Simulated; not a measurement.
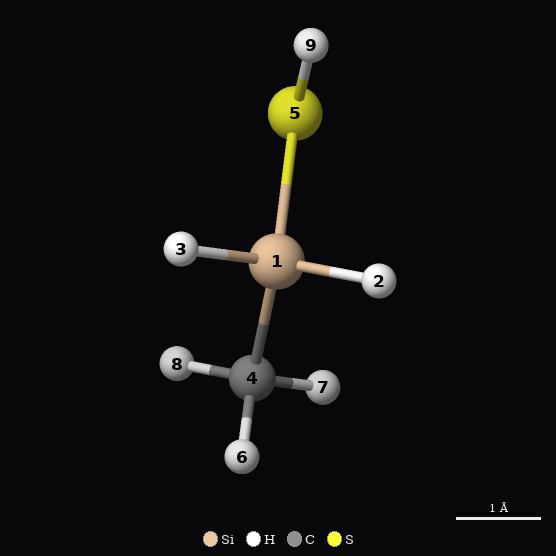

Orthographic view with a scale bar. The geometry was computed by an optimisation with PBE0-D4/def2-TZVP.

Write Cartesian coordinates in Å in the frame of the picture: x to the right, y up, z towards the viewer, origin at the mean of the atomic positions.

```xyz
9
CH6SSi
Si   0.07   0.24   0.56
H    1.30   0.01   1.37
H   -1.07   0.39   1.50
C   -0.22  -1.16  -0.63
S    0.29   2.02  -0.62
H   -0.35  -2.10  -0.09
H    0.62  -1.26  -1.31
H   -1.12  -0.98  -1.22
H    0.48   2.83   0.43
```

Run time: the PBE0-D4/def2-TZVP relaxation behind this (9 atoms in its input) needed 4.1 s of wall time on 8 threads of Arm Neoverse V2. The host was shared, so the time is rough. The program was a development build.
